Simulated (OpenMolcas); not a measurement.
# How methods differ on C3H2F4 ((1e)-1,3,3,3-tetrafluoro-1-propene)

C3H2F4 has 9 atoms, charge 0, and is taken as a singlet. SMILES: `F/C=C/C(F)(F)F`. Geometry: relaxed at PBE0-D4/def2-TZVP.

```xyz
9

F     0.5903   -2.0588    1.4191
C     0.5525   -1.1568    0.4487
C    -0.2454   -0.1088    0.5116
C    -0.2890    0.9029   -0.5748
F    -1.5193    1.0003   -1.0993
F     0.0308    2.1220   -0.1170
F     0.5510    0.6209   -1.5783
H     1.2303   -1.3801   -0.3663
H    -0.9013    0.0584    1.3562
```

Each level gives the dipole moment (D). The values are calculated.

```json
{"level": "HF/6-31G* (RICD fitting, Cartesian functions)", "kind": "Hartree–Fock", "program": "OpenMolcas", "value (D)": "1.22"}
{"level": "revPBE/6-31G* (spherical functions)", "kind": "GGA", "program": "OpenMolcas", "value (D)": "1.07"}
{"level": "M06-L/6-31G* (spherical functions)", "kind": "meta-GGA", "program": "OpenMolcas", "value (D)": "1.12"}
{"level": "r2SCAN/6-31G* (spherical functions)", "kind": "meta-GGA", "program": "OpenMolcas", "value (D)": "1.13"}
{"level": "B3LYP/6-31G* (spherical functions)", "kind": "global hybrid", "program": "OpenMolcas", "value (D)": "1.11"}
{"level": "M06-2X/6-31G* (spherical functions)", "kind": "hybrid meta-GGA", "program": "OpenMolcas", "value (D)": "1.15"}
{"level": "PBE0/6-31G* (spherical functions)", "kind": "global hybrid", "program": "OpenMolcas", "value (D)": "1.13"}
{"level": "B3LYP/6-31G* (Cartesian functions)", "kind": "global hybrid", "program": "OpenMolcas", "value (D)": "1.11"}
```

The values span 1.07 to 1.22 D. Magnitudes only.

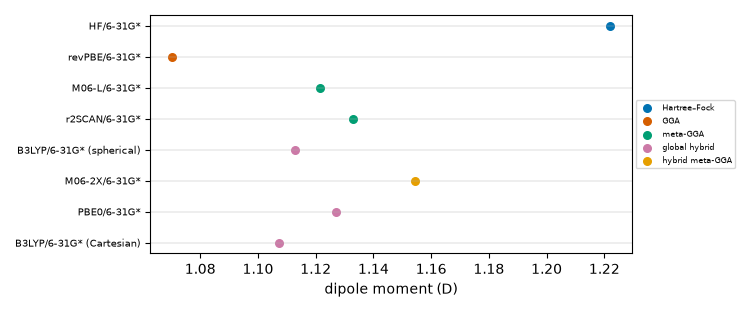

The values of the table, level by level.

Cost: 8 timed runs behind this (inputs of 9 atoms) took 5.1 to 74 s of wall time each (median 66 s), on one thread of AMD EPYC 7R43 (Zen 3) or Intel Xeon Platinum 8259CL (Skylake/Cascade Lake). Launch command of the longest: `pymolcas mol.inp > mol.log`. The hosts were shared with other jobs, which can slow a run.
